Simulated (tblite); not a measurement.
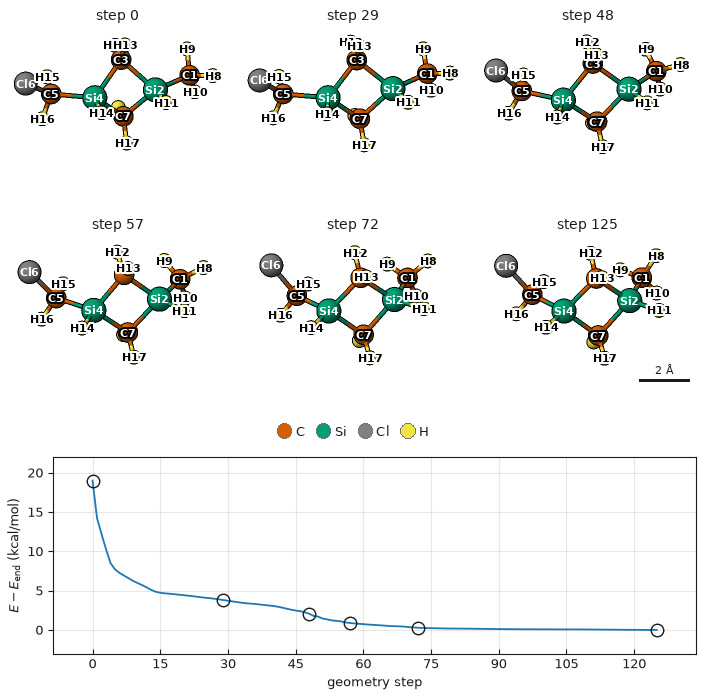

Frames of a relaxation of C$_{4}$H$_{11}$ClSi$_{2}$, marked on the history of the run. A ball-and-stick model, seen at a tilt.

Method: GFN2-xTB geometry optimisation, gas phase in tblite. 

### Describe the path.

Over 125 geometry steps the energy falls by 19.0 kcal/mol. An H atom moves most after the best rigid fit: 1.78 Å. By element the largest moves are H 1.78 Å, Cl 1.64 Å, C 0.95 Å, Si 0.25 Å. Near-neighbour distances that change, for instance: C–Si 1.835 → 1.911 Å, C–Si 1.864 → 1.925 Å, C–Si 1.849 → 1.897 Å, C–Si 1.881 → 1.917 Å. Among the angles between lasting bonds that change: H–C–H 117.1° → 106.6°, H–C–H 115.9° → 106.5°, C–Si–H 109.0° → 118.0°. Groups turn about C–Si by about 50°. Cost: 0.95 s on 1 thread of Arm Neoverse V2, with other jobs on the host. From step 0 to 29: an H atom moves most (0.39 Å), energy −15.2 kcal/mol. From step 29 to 48: the Cl atom moves most (0.59 Å), energy −1.74 kcal/mol. From step 48 to 57: the Cl atom moves most (0.49 Å), energy −1.17 kcal/mol. From step 57 to 72: Cl and H atoms move most (0.54 Å), energy −0.61 kcal/mol. From step 72 to 125: an H atom moves most (0.34 Å), energy −0.28 kcal/mol.

```tsv
step	E − E(0), kcal/mol
0	0.00
1	-4.79
2	-6.80
3	-8.75
4	-10.49
5	-11.30
6	-11.74
7	-12.08
8	-12.42
9	-12.75
10	-13.03
16	-14.33
22	-14.68
28	-15.10
34	-15.59
40	-15.94
46	-16.60
52	-17.65
58	-18.16
64	-18.41
71	-18.66
77	-18.79
83	-18.83
89	-18.87
95	-18.90
101	-18.91
107	-18.92
113	-18.94
119	-18.98
125	-18.99
```
